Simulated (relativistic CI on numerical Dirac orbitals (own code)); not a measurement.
```
atom Fe  Z=26  charge=6  electrons=20
nucleus A=56  rms_radius_fm=3.7377
hamiltonian dirac-coulomb  breit=on  qed=on  c_scale=1
orbitals kli  potential=per-configuration
slater_scale 0.9
correlation none
mixing on
configurations
  [Ar] 3d2
  [He] 2s2 2p5 3s2 3p6 3d3
end
absorption L2,3 T=80 lorentz=0.4 gauss=0.3
crystal_field free
```

Multiplet model: relativistic Dirac–Coulomb–Breit theory, one configuration a step, Slater integrals scaled by 0.9, 80 K, Voigt broadening (Lorentzian 0.4 eV, Gaussian 0.3 eV full widths), computed with a radial Dirac CI code. Dichroism is for the ground state at zero temperature, magnetised by an exchange field of 10 meV on Sz.

The L₂,₃ X-ray absorption spectrum that results, with the strongest transitions as sticks:

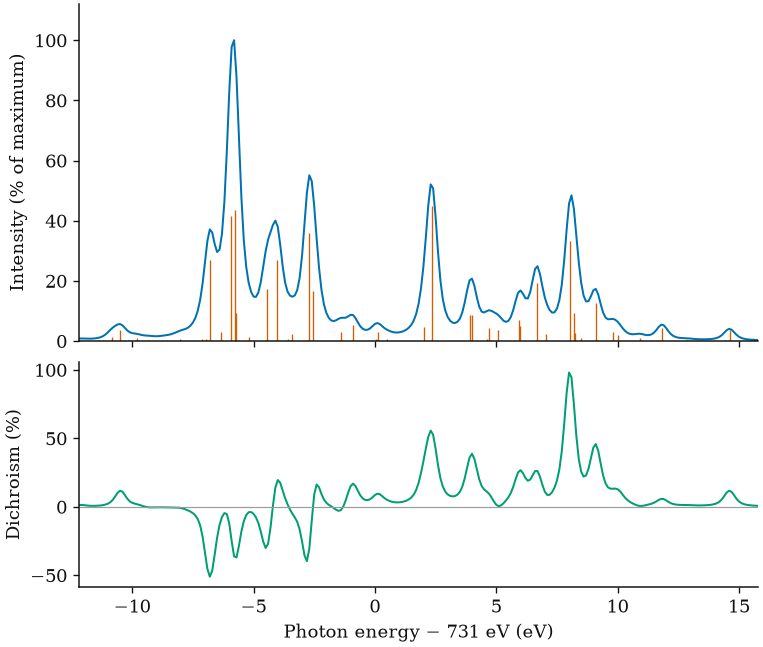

The main maxima lie at 724.2 eV (37), 725.2 eV (100), 726.9 eV (40), 728.3 eV (55), 730.0 eV (9), 733.3 eV (52), 735.0 eV (21), 735.7 eV (10), 737.0 eV (17), 737.7 eV (25), 739.1 eV (48) and 740.1 eV (17), heights in % of the largest; the centroid is at 730.8 eV. The lower edge holds 0.58 of the intensity (branching ratio, edges parted at 732 eV, split at the minimum of the curve and uncertain by about 0.02), and the core spin-orbit splitting of the orbitals is 13.0 eV. The ground state has S = 1.00. The circular dichroism (Δm = −1 less Δm = +1) is largest at 739.0 eV, 98 % of the isotropic maximum; its integrals over the lower and upper edge are −0.041 and 0.208 of the sum over the three polarisations. The magnetised ground state has ⟨Lz⟩ = 2.71 and ⟨Sz⟩ = −0.71.

Limits of the model: free-ion energies, so absolute edge positions are off by a few eV from solids.
